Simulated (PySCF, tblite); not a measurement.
# C2H16Cl2NSi4+, a complex of two parts: infrared bands, NMR shifts and interaction energy, part 2 of 4

tblite 0.8.0 and PySCF 2.14.0. Atoms count from 0, parts from 1.

## 4. Shielding tensors: PBE0/pcSseg-1

What the job is given:

```
{"job": {"kind": "nmr", "xc": "PBE0", "basis": "pcSseg-1"}, "charge": 1, "multiplicity": 1, "parts": [{"atoms": "0-16", "charge": 0, "multiplicity": 1}, {"atoms": "17-24", "charge": 1, "multiplicity": 1}]}
Si     0.958629     2.136779     2.427610
Si    -0.396859     0.923698     0.929693
Si    -2.517504     0.334617     1.780573
C      0.560915    -0.786388     0.782171
Cl     2.199965    -0.619556     0.100237
Si    -0.342435     1.838742    -1.233378
Cl    -1.287711     3.616665    -1.038493
H      0.251604     3.140045     3.203699
H      1.649845     1.261582     3.415059
H      2.113338     2.811049     1.798914
H     -2.381647    -0.116710     3.166976
H     -3.356418     1.527507     1.736193
H     -3.121562    -0.738359     0.991299
H      0.681225    -1.292100     1.737448
H      0.048679    -1.466815     0.104639
H      1.008946     2.099019    -1.740352
H     -1.037358     1.033120    -2.234990
C      5.098032     1.390447     1.348234
N      4.187727     0.507606     2.104276
H      5.820075     1.859709     2.012829
H      4.519046     2.162711     0.849998
H      5.629578     0.812845     0.596661
H      4.713691    -0.228728     2.583131
H      3.642019     1.045057     2.791818
H      3.485608     0.061347     1.436337
```

Level: GIAO PBE0/pcSseg-1 NMR shielding, non-relativistic, gas phase.

Output:

```text
coarse grid: 22904 points
cycle   1  E = -2217.6226917350  dE =  4.919e-01  |g| = 3.693e-01  |ddm| = 4.302e+00
cycle   2  E = -2217.6305041888  dE = -7.812e-03  |g| = 3.640e-01  |ddm| = 1.186e+00
cycle   3  E = -2217.6648430333  dE = -3.434e-02  |g| = 5.741e-02  |ddm| = 5.698e-01
cycle   4  E = -2217.6655302461  dE = -6.872e-04  |g| = 1.800e-02  |ddm| = 8.028e-02
cycle   5  E = -2217.6656038735  dE = -7.363e-05  |g| = 6.002e-03  |ddm| = 2.423e-02
cycle   6  E = -2217.6656124400  dE = -8.567e-06  |g| = 1.935e-03  |ddm| = 7.866e-03
final grid: 190560 points
cycle   7  E = -2217.7082343278  dE = -4.460e-05  |g| = 9.301e-03  |ddm| = 2.579e-02
cycle   8  E = -2217.7082228296  dE =  1.150e-05  |g| = 1.118e-02  |ddm| = 1.545e-02
cycle   9  E = -2217.7082530449  dE = -3.022e-05  |g| = 1.365e-03  |ddm| = 9.945e-03
cycle  10  E = -2217.7082534397  dE = -3.948e-07  |g| = 3.343e-04  |ddm| = 1.719e-03
cycle  11  E = -2217.7082534675  dE = -2.779e-08  |g| = 5.740e-05  |ddm| = 3.433e-04
cycle  12  E = -2217.7082534681  dE = -6.225e-10  |g| = 2.331e-05  |ddm| = 7.127e-05
converged SCF energy = -2217.7082534681

GIAO shielding tensors (ppm)
atom      isotropic    diamagn.    paramagn.     s11        s22        s33       span
  0 Si     454.996     883.021    -428.025    415.884    452.809    496.295     80.410
  1 Si     419.582     884.083    -464.501    373.511    409.053    476.181    102.671
  2 Si     459.142     880.455    -421.314    443.917    463.915    469.592     25.674
  3 C      146.623     257.612    -110.989    110.270    139.202    190.396     80.126
  4 Cl     880.975    1152.923    -271.948    794.666    830.040   1018.219    223.554
  5 Si     377.224     878.822    -501.598    340.068    349.941    441.663    101.595
  6 Cl    1053.826    1148.193     -94.367    966.813   1078.310   1116.357    149.544
  7 H       27.624      29.666      -2.042     23.514     25.177     34.181     10.667
  8 H       28.513      33.750      -5.237     25.237     27.679     32.622      7.385
  9 H       28.066      33.110      -5.044     25.180     26.651     32.367      7.187
 10 H       27.882      29.276      -1.395     23.696     26.291     33.659      9.963
 11 H       27.674      28.837      -1.164     23.552     26.076     33.393      9.842
 12 H       27.813      28.977      -1.164     23.925     25.654     33.858      9.933
 13 H       28.410      34.957      -6.547     22.342     28.609     34.278     11.936
 14 H       28.093      34.344      -6.251     21.593     28.139     34.549     12.956
 15 H       25.908      29.906      -3.998     21.382     26.242     30.101      8.719
 16 H       25.982      29.225      -3.243     21.770     25.023     31.153      9.383
 17 C      158.936     240.309     -81.373    143.436    144.252    189.122     45.686
 18 N      211.994     323.856    -111.862    201.035    214.401    220.545     19.509
 19 H       28.507      19.550       8.957     23.991     25.464     36.067     12.076
 20 H       28.413      29.194      -0.781     23.401     28.635     33.203      9.802
 21 H       28.699      25.515       3.184     24.425     26.248     35.423     10.998
 22 H       27.652      25.834       1.818     20.586     24.376     37.994     17.408
 23 H       26.409      32.675      -6.266     19.684     22.579     36.963     17.279
 24 H       20.562      38.051     -17.489      8.066      9.791     43.830     35.764

== part 1 alone, relaxed ==
coarse grid: 17032 points
cycle   1  E = -2121.5418624009  dE =  1.465e-01  |g| = 3.106e-01  |ddm| = 3.735e+00
cycle   2  E = -2121.5419241600  dE = -6.176e-05  |g| = 3.200e-01  |ddm| = 9.371e-01
cycle   3  E = -2121.5696423533  dE = -2.772e-02  |g| = 4.033e-02  |ddm| = 5.347e-01
cycle   4  E = -2121.5699835866  dE = -3.412e-04  |g| = 1.905e-02  |ddm| = 7.349e-02
cycle   5  E = -2121.5700753151  dE = -9.173e-05  |g| = 5.444e-03  |ddm| = 2.543e-02
cycle   6  E = -2121.5700826101  dE = -7.295e-06  |g| = 1.666e-03  |ddm| = 7.573e-03
final grid: 136128 points
cycle   7  E = -2121.6058455252  dE = -2.466e-05  |g| = 6.448e-03  |ddm| = 1.932e-02
cycle   8  E = -2121.6058378161  dE =  7.709e-06  |g| = 7.939e-03  |ddm| = 1.197e-02
cycle   9  E = -2121.6058538601  dE = -1.604e-05  |g| = 1.111e-03  |ddm| = 7.969e-03
cycle  10  E = -2121.6058541227  dE = -2.626e-07  |g| = 1.907e-04  |ddm| = 1.489e-03
cycle  11  E = -2121.6058541324  dE = -9.655e-09  |g| = 3.956e-05  |ddm| = 3.272e-04
cycle  12  E = -2121.6058541328  dE = -4.106e-10  |g| = 9.842e-06  |ddm| = 7.015e-05
converged SCF energy = -2121.6058541328

GIAO shielding tensors (ppm)
atom      isotropic    diamagn.    paramagn.     s11        s22        s33       span
  0 Si     457.205     879.780    -422.575    439.800    455.161    476.656     36.856
  1 Si     421.528     881.687    -460.159    385.934    394.323    484.327     98.393
  2 Si     462.077     880.246    -418.169    445.833    458.776    481.622     35.788
  3 C      152.559     253.063    -100.504    125.887    140.531    191.259     65.372
  4 Cl     865.290    1147.176    -281.885    746.788    782.361   1066.722    319.934
  5 Si     372.169     877.552    -505.383    331.476    351.970    433.061    101.585
  6 Cl    1054.170    1148.394     -94.224    972.266   1084.536   1105.708    133.442
  7 H       28.038      28.869      -0.831     24.315     26.147     33.652      9.337
  8 H       28.034      28.936      -0.902     24.558     25.576     33.970      9.412
  9 H       27.672      28.544      -0.872     23.972     26.108     32.935      8.963
 10 H       28.261      29.165      -0.904     24.451     26.293     34.038      9.587
 11 H       28.156      28.974      -0.818     24.488     26.087     33.894      9.406
 12 H       28.004      28.916      -0.912     24.036     26.378     33.598      9.562
 13 H       28.738      31.393      -2.654     22.845     28.503     34.867     12.022
 14 H       28.583      31.297      -2.714     22.575     28.702     34.472     11.897
 15 H       26.006      27.876      -1.870     21.475     26.025     30.519      9.044
 16 H       26.140      28.188      -2.048     21.795     25.500     31.124      9.330

== part 2 alone, relaxed ==
coarse grid: 5872 points
cycle   1  E = -96.0605341574  dE =  3.003e-01  |g| = 2.134e-01  |ddm| = 2.080e+00
cycle   2  E = -96.0663959406  dE = -5.862e-03  |g| = 2.001e-01  |ddm| = 3.842e-01
cycle   3  E = -96.0745123507  dE = -8.116e-03  |g| = 3.894e-02  |ddm| = 1.197e-01
cycle   4  E = -96.0747800801  dE = -2.677e-04  |g| = 5.450e-03  |ddm| = 2.095e-02
cycle   5  E = -96.0747854147  dE = -5.335e-06  |g| = 2.527e-03  |ddm| = 4.957e-03
final grid: 54432 points
cycle   6  E = -96.0821292700  dE = -1.702e-05  |g| = 4.143e-03  |ddm| = 1.095e-02
cycle   7  E = -96.0821283667  dE =  9.033e-07  |g| = 4.733e-03  |ddm| = 4.691e-03
cycle   8  E = -96.0821330086  dE = -4.642e-06  |g| = 3.044e-04  |ddm| = 2.473e-03
cycle   9  E = -96.0821330252  dE = -1.656e-08  |g| = 1.184e-04  |ddm| = 2.274e-04
cycle  10  E = -96.0821330281  dE = -2.927e-09  |g| = 1.922e-05  |ddm| = 7.120e-05
cycle  11  E = -96.0821330282  dE = -7.932e-11  |g| = 5.291e-07  |ddm| = 1.113e-05
converged SCF energy = -96.0821330282

GIAO shielding tensors (ppm)
atom      isotropic    diamagn.    paramagn.     s11        s22        s33       span
  0 C      155.197     247.557     -92.359    138.089    138.140    189.362     51.273
  1 N      221.197     316.935     -95.738    220.885    221.325    221.382      0.497
  2 H       28.055      27.989       0.066     23.963     25.764     34.439     10.476
  3 H       28.058      27.993       0.065     23.965     25.768     34.441     10.476
  4 H       28.056      27.991       0.065     23.966     25.764     34.437     10.471
  5 H       26.569      27.700      -1.131     19.990     22.662     37.055     17.066
  6 H       26.570      27.702      -1.131     19.995     22.660     37.056     17.060
  7 H       26.567      27.697      -1.130     19.987     22.660     37.053     17.065
```

Wall time 4.9 min (1 thread of Intel Xeon at 2.70GHz, shared host); peak memory 1.4 GiB.

The references, computed at this level on geometries of the same kind, shield at (ppm): 1H TMS 31.72, 13C TMS 186.9, 29Si TMS 349.2, 15N NH3 267.7, 35Cl HCl 950. Their shielding less the atom's gives the shift. The references are single molecules in the gas phase, so shifts against H2O, NH3, PH3, H3PO4 or CFCl3 are not on the usual liquid scales and can be off by tens of ppm.

```csv
atoms,environment,σ (ppm),δ (ppm)
C3,"carbon bonded to Cl, Si, 2 H",146.6,40.3
C17,"carbon bonded to N, 3 H",158.9,28.0
H24,hydrogen on a nitrogen bonded to C,20.56,11.15
H15,"hydrogen on a silicon bonded to Cl, Si",25.91,5.81
H16,"hydrogen on a silicon bonded to Cl, Si",25.98,5.73
H23,hydrogen on a nitrogen bonded to C,26.41,5.31
H7,hydrogen on a silicon bonded to Si,27.62,4.09
H22,hydrogen on a nitrogen bonded to C,27.65,4.06
H11,hydrogen on a silicon bonded to Si,27.67,4.04
H12,hydrogen on a silicon bonded to Si,27.81,3.90
H10,hydrogen on a silicon bonded to Si,27.88,3.84
H9,hydrogen on a silicon bonded to Si,28.07,3.65
H14,"hydrogen on a carbon bonded to Cl, Si",28.09,3.62
H13,"hydrogen on a carbon bonded to Cl, Si",28.41,3.31
H20,hydrogen on a carbon bonded to N,28.41,3.30
H19,hydrogen on a carbon bonded to N,28.51,3.21
H8,hydrogen on a silicon bonded to Si,28.51,3.20
H21,hydrogen on a carbon bonded to N,28.70,3.02
Si5,"silicon bonded to Cl, Si, 2 H",377.2,-28.1
Si1,"silicon bonded to C, 3 Si",419.6,-70.4
Si0,"silicon bonded to Si, 3 H",455.0,-105.8
Si2,"silicon bonded to Si, 3 H",459.1,-110.0
Cl4,chlorine bonded to C,881,69
Cl6,chlorine bonded to Si,1054,-104
N18,"nitrogen bonded to C, 3 H",212.0,55.7
```

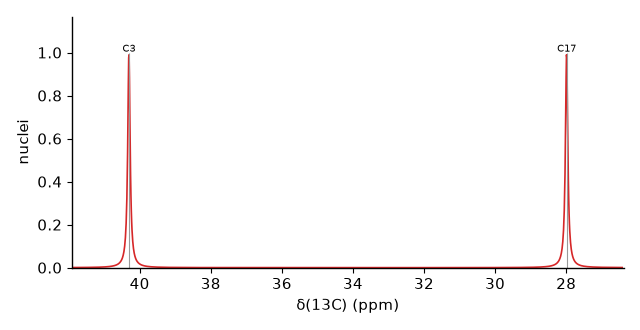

13C lines at the computed shifts, without couplings. Lines are broadened to a width of 0.08 ppm (Lorentzian).

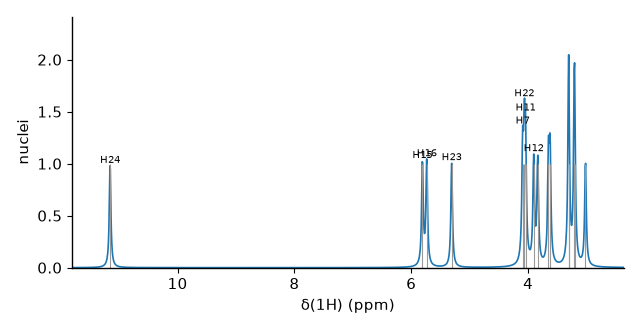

1H lines at the computed shifts, without couplings. Lines are broadened to a width of 0.03 ppm (Lorentzian).

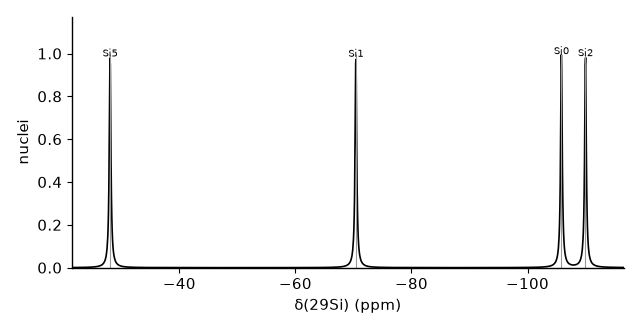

29Si lines at the computed shifts, without couplings. Lines are broadened to a width of 0.33 ppm (Lorentzian).

Charges from the same density, by scheme (e):

```csv
atoms,Mulliken,IAO,Hirshfeld,ESP fit
Si0,0.22,0.29,0.21,0.23
Si1,-0.26,0.14,0.11,0.02
Si2,0.35,0.34,0.25,0.26
C3,-0.47,-0.49,-0.12,-0.53
Cl4,-0.16,-0.06,0.04,-0.06
Si5,0.56,0.55,0.26,0.23
Cl6,-0.28,-0.29,-0.10,-0.13
C17,-0.19,-0.33,-0.01,-0.20
N18,-0.29,-0.32,0.00,-0.02
```

ESP fit charges:

Si0 0.23; Si1 0.02; Si2 0.26; C3 -0.53; Cl4 -0.06; Si5 0.23; Cl6 -0.13; H7 -0.01; H8 -0.10; H9 -0.09; H10 -0.04; H11 -0.04; H12 -0.04; H13 0.22; H14 0.28; H15 -0.03; H16 0.01; C17 -0.20; N18 -0.02; H19 0.13; H20 0.13; H21 0.15; H22 0.26; H23 0.22; H24 0.14

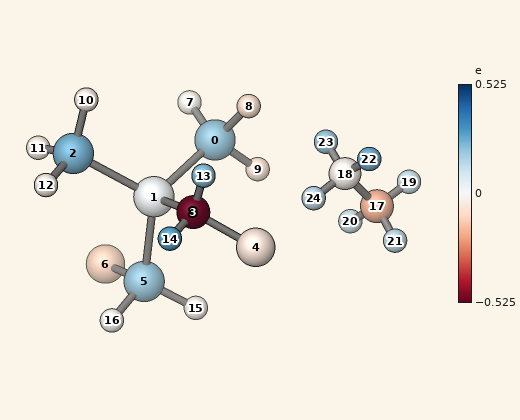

ESP fit charges, as colours on the atoms.

Mayer bond orders: Si0–Si1 0.84, Si1–Si2 0.87, Si1–C3 0.78, C3–Cl4 0.89, Si1–Si5 0.84, Si5–Cl6 0.98, C17–N18 0.93.

What binding changes (parts relaxed alone, same level, their own basis):

```csv
atom,σ alone (ppm),σ in the cluster,shift on binding (ppm)
Cl4,865.29,880.98,-15.68
N18,221.20,211.99,+9.20
C3,152.56,146.62,+5.94
Si5,372.17,377.22,-5.05
C17,155.20,158.94,-3.74
H24,26.57,20.56,+6.00
H22,26.57,27.65,-1.08
H21,28.06,28.70,-0.64
H14,28.58,28.09,+0.49
```

## 5. Counterpoise and decomposition: PBE0-D3(BJ)/def2-SVPD

The job, as its differences from that of step 4:

```diff
@@ -1,2 +1,2 @@
-{"job": {"kind": "nmr", "xc": "PBE0", "basis": "pcSseg-1"}, "charge": 1, "multiplicity": 1, "parts": [{"atoms": "0-16", "charge": 0, "multiplicity": 1}, {"atoms": "17-24", "charge": 1, "multiplicity": 1}]}
+{"job": {"kind": "inter", "xc": "PBE0", "basis": "def2-SVPD", "disp": "d3bj", "pairs": false}, "charge": 1, "multiplicity": 1, "parts": [{"atoms": "0-16", "charge": 0, "multiplicity": 1}, {"atoms": "17-24", "charge": 1, "multiplicity": 1}]}
 Si     0.958629     2.136779     2.427610
```

Method: PBE0-D3(BJ)/def2-SVPD interaction energy, counterpoise and uncorrected, gas phase.

Output:

```text
part 1, own basis, geometry of the cluster
coarse grid: 17032 points
cycle   1  E = -2120.7696105551  dE =  9.799e-02  |g| = 2.722e-01  |ddm| = 5.044e+00
cycle   2  E = -2120.7702990037  dE = -6.884e-04  |g| = 2.683e-01  |ddm| = 1.052e+00
cycle   3  E = -2120.7929083288  dE = -2.261e-02  |g| = 4.093e-02  |ddm| = 5.605e-01
cycle   4  E = -2120.7933797507  dE = -4.714e-04  |g| = 1.830e-02  |ddm| = 1.102e-01
cycle   5  E = -2120.7934744055  dE = -9.465e-05  |g| = 4.957e-03  |ddm| = 3.639e-02
cycle   6  E = -2120.7934810587  dE = -6.653e-06  |g| = 1.303e-03  |ddm| = 9.736e-03
final grid: 136128 points
cycle   7  E = -2121.0304733905  dE = -1.468e-05  |g| = 5.348e-03  |ddm| = 6.436e-02
cycle   8  E = -2121.0304654254  dE =  7.965e-06  |g| = 7.576e-03  |ddm| = 1.673e-02
cycle   9  E = -2121.0304810444  dE = -1.562e-05  |g| = 6.313e-04  |ddm| = 1.010e-02
cycle  10  E = -2121.0304811647  dE = -1.203e-07  |g| = 8.417e-05  |ddm| = 1.193e-03
cycle  11  E = -2121.0304811666  dE = -1.873e-09  |g| = 3.942e-05  |ddm| = 2.683e-04
cycle  12  E = -2121.0304811672  dE = -5.548e-10  |g| = 8.063e-06  |ddm| = 9.739e-05
converged SCF energy = -2121.0304811672

part 2, own basis, geometry of the cluster
coarse grid: 5872 points
cycle   1  E = -96.0100616429  dE =  2.740e-01  |g| = 2.174e-01  |ddm| = 2.959e+00
cycle   2  E = -96.0158284209  dE = -5.767e-03  |g| = 2.091e-01  |ddm| = 5.111e-01
cycle   3  E = -96.0251779081  dE = -9.349e-03  |g| = 3.720e-02  |ddm| = 1.918e-01
cycle   4  E = -96.0254418842  dE = -2.640e-04  |g| = 5.722e-03  |ddm| = 3.864e-02
cycle   5  E = -96.0254486925  dE = -6.808e-06  |g| = 2.405e-03  |ddm| = 8.388e-03
final grid: 54432 points
cycle   6  E = -96.0323581326  dE = -1.800e-05  |g| = 3.985e-03  |ddm| = 3.284e-02
cycle   7  E = -96.0323572345  dE =  8.981e-07  |g| = 4.569e-03  |ddm| = 7.241e-03
cycle   8  E = -96.0323617423  dE = -4.508e-06  |g| = 2.972e-04  |ddm| = 3.623e-03
cycle   9  E = -96.0323617597  dE = -1.744e-08  |g| = 1.062e-04  |ddm| = 3.506e-04
cycle  10  E = -96.0323617621  dE = -2.431e-09  |g| = 1.884e-05  |ddm| = 1.095e-04
cycle  11  E = -96.0323617622  dE = -8.134e-11  |g| = 7.848e-07  |ddm| = 2.591e-05
converged SCF energy = -96.0323617622

part 1, own basis, relaxed alone
coarse grid: 17032 points
cycle   1  E = -2120.7706324366  dE =  1.063e-01  |g| = 2.770e-01  |ddm| = 5.033e+00
cycle   2  E = -2120.7703556971  dE =  2.767e-04  |g| = 2.789e-01  |ddm| = 1.085e+00
cycle   3  E = -2120.7946277430  dE = -2.427e-02  |g| = 4.322e-02  |ddm| = 5.864e-01
cycle   4  E = -2120.7951321076  dE = -5.044e-04  |g| = 1.996e-02  |ddm| = 1.136e-01
cycle   5  E = -2120.7952406456  dE = -1.085e-04  |g| = 5.066e-03  |ddm| = 3.662e-02
cycle   6  E = -2120.7952476813  dE = -7.036e-06  |g| = 1.290e-03  |ddm| = 1.027e-02
final grid: 136128 points
cycle   7  E = -2121.0327331983  dE = -1.526e-05  |g| = 5.251e-03  |ddm| = 7.308e-02
cycle   8  E = -2121.0327255982  dE =  7.600e-06  |g| = 7.424e-03  |ddm| = 1.643e-02
cycle   9  E = -2121.0327406335  dE = -1.504e-05  |g| = 5.999e-04  |ddm| = 9.777e-03
cycle  10  E = -2121.0327407412  dE = -1.077e-07  |g| = 9.234e-05  |ddm| = 1.195e-03
cycle  11  E = -2121.0327407435  dE = -2.275e-09  |g| = 4.395e-05  |ddm| = 2.927e-04
cycle  12  E = -2121.0327407441  dE = -6.848e-10  |g| = 8.131e-06  |ddm| = 1.148e-04
converged SCF energy = -2121.0327407441

part 2, own basis, relaxed alone
coarse grid: 5872 points
cycle   1  E = -96.0118904190  dE =  2.804e-01  |g| = 2.121e-01  |ddm| = 2.963e+00
cycle   2  E = -96.0177895120  dE = -5.899e-03  |g| = 2.005e-01  |ddm| = 5.050e-01
cycle   3  E = -96.0264088640  dE = -8.619e-03  |g| = 3.725e-02  |ddm| = 1.863e-01
cycle   4  E = -96.0266726565  dE = -2.638e-04  |g| = 5.067e-03  |ddm| = 3.818e-02
cycle   5  E = -96.0266780245  dE = -5.368e-06  |g| = 2.110e-03  |ddm| = 7.687e-03
final grid: 54432 points
cycle   6  E = -96.0338143333  dE = -1.695e-05  |g| = 4.240e-03  |ddm| = 2.941e-02
cycle   7  E = -96.0338134229  dE =  9.104e-07  |g| = 4.805e-03  |ddm| = 7.477e-03
cycle   8  E = -96.0338184067  dE = -4.984e-06  |g| = 3.023e-04  |ddm| = 3.820e-03
cycle   9  E = -96.0338184248  dE = -1.811e-08  |g| = 1.090e-04  |ddm| = 3.633e-04
cycle  10  E = -96.0338184273  dE = -2.573e-09  |g| = 1.858e-05  |ddm| = 1.107e-04
cycle  11  E = -96.0338184274  dE = -8.038e-11  |g| = 5.951e-07  |ddm| = 2.536e-05
converged SCF energy = -96.0338184274

cluster
final grid: 190560 points
cycle   1  E = -2217.0806582708  dE = -2.706e-02  |g| = 1.610e-01  |ddm| = 2.975e+00
cycle   2  E = -2217.0800257366  dE =  6.325e-04  |g| = 1.697e-01  |ddm| = 8.006e-01
cycle   3  E = -2217.0902462059  dE = -1.022e-02  |g| = 1.574e-02  |ddm| = 4.091e-01
cycle   4  E = -2217.0903196056  dE = -7.340e-05  |g| = 4.259e-03  |ddm| = 4.506e-02
cycle   5  E = -2217.0903240511  dE = -4.445e-06  |g| = 1.942e-03  |ddm| = 1.008e-02
cycle   6  E = -2217.0903251457  dE = -1.095e-06  |g| = 4.576e-04  |ddm| = 4.039e-03
cycle   7  E = -2217.0903252108  dE = -6.515e-08  |g| = 7.935e-05  |ddm| = 1.066e-03
cycle   8  E = -2217.0903252125  dE = -1.695e-09  |g| = 2.916e-05  |ddm| = 1.964e-04
cycle   9  E = -2217.0903252128  dE = -2.424e-10  |g| = 6.320e-06  |ddm| = 5.300e-05
converged SCF energy = -2217.0903252128

part 1 in the basis of the cluster
final grid: 190560 points
cycle   1  E = -2121.0327836293  dE = -2.310e-03  |g| = 3.921e-03  |ddm| = 1.886e+00
cycle   2  E = -2121.0327876156  dE = -3.986e-06  |g| = 1.868e-03  |ddm| = 8.732e-02
cycle   3  E = -2121.0327881311  dE = -5.155e-07  |g| = 1.335e-03  |ddm| = 6.995e-03
cycle   4  E = -2121.0327886138  dE = -4.827e-07  |g| = 3.309e-04  |ddm| = 2.567e-03
cycle   5  E = -2121.0327886444  dE = -3.059e-08  |g| = 3.165e-05  |ddm| = 5.828e-04
cycle   6  E = -2121.0327886446  dE = -2.219e-10  |g| = 1.702e-05  |ddm| = 1.219e-04
converged SCF energy = -2121.0327886446

part 2 in the basis of the cluster
final grid: 190560 points
cycle   1  E = -96.0330673205  dE = -7.129e-04  |g| = 1.517e-03  |ddm| = 9.090e-01
cycle   2  E = -96.0330680019  dE = -6.814e-07  |g| = 6.828e-04  |ddm| = 3.178e-02
cycle   3  E = -96.0330680571  dE = -5.521e-08  |g| = 4.775e-04  |ddm| = 1.566e-03
cycle   4  E = -96.0330681046  dE = -4.745e-08  |g| = 4.396e-05  |ddm| = 5.221e-04
cycle   5  E = -96.0330681050  dE = -3.903e-10  |g| = 1.005e-05  |ddm| = 6.330e-05
converged SCF energy = -96.0330681050

Interaction energy (kcal/mol)
  counterpoise      -18.217
  uncorrected       -20.117
  dispersion part    -2.863
  deformation         2.394
  binding           -15.822

Decomposition of the uncorrected value (kcal/mol)
  electrostatic     -13.031
  Pauli              18.825
  orbital           -23.049
  dispersion         -2.863

Charge of each part in the cluster: 0.090 0.910
```

Run time: 5.8 min. Hardware: 1 thread of Intel Xeon at 2.70GHz, shared host; peak memory 0.94 GiB.

Contacts at this geometry (a selection, picked against the atoms' radii; other short pairs can be missing):

```csv
atoms,distance (Å),kind (by distance and angle),angle (°)
H24···Cl4,1.98,hydrogen bond,175
```

The decomposition goes in steps from the parts' own densities: electrostatics between them unchanged, then the rise on making their orbitals orthogonal (called Pauli here; it holds the exchange-correlation between the parts too, so it can be small or negative at long range), then orbital relaxation, then the dispersion term. Charges of the parts share the cluster's density out in proportion to the parts' own densities.

The SCF energies in the log hold no dispersion term; the tabulated energies do.

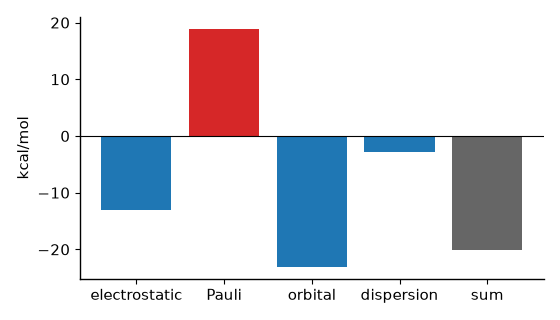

The terms of the uncorrected interaction energy.

The parts:

```csv
part,SMILES,deformation (kcal/mol),HOMO alone (eV),charge in the cluster (e)
1,[SiH3][Si]([SiH3])(CCl)[SiH2]Cl,1.48,-8.07,0.090
2,C[NH3+],0.91,-17.27,0.910
```

(Part 2 of 4 ends here.)
